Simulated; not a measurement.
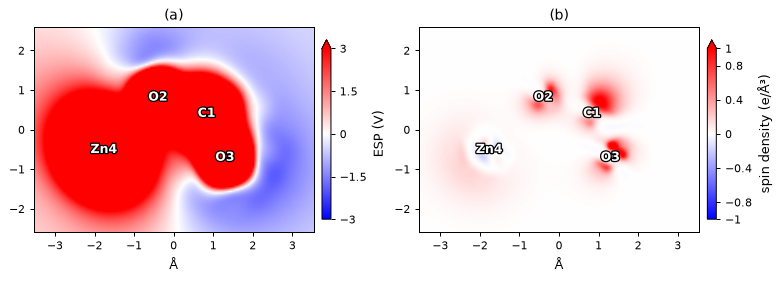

Figure. CO₂Zn (triplet). (a) electrostatic potential; (b) spin density on the molecular plane.

Geometry: B3LYP-D3(BJ)/def2-SVP.

Computed with an electronic-structure code, isolated molecule in a Gaussian basis; Kohn-Sham density functional theory, functional PBE0.

```yaml
atoms:
  - { symbol: C, position_ang: [0.8840, 0.7697, -1.3525] }
  - { symbol: O, position_ang: [1.5471, -0.3491, -1.3157] }
  - { symbol: O, position_ang: [-0.1971, 1.0258, -1.8084] }
  - { symbol: Zn, position_ang: [0.7339, -1.8858, -2.0953] }
```

Question: Describe what can be read from this map.

Answer:
- Atoms in the plane: C, O and Zn.
- The unpaired spin (2 electrons) lies mostly on Zn4 (about 1.0), C1 (about 0.6), O3 (about 0.2) and O2 (about 0.2), in electrons by Hirshfeld's partition.
- Outside the dense part of the molecule the potential is most negative (−1.9 V) near O3.

Time and hardware: the run behind this (4 atoms in its input) took 13 s on one thread of Arm Neoverse V1. The host was shared with other jobs. The program was a development build.
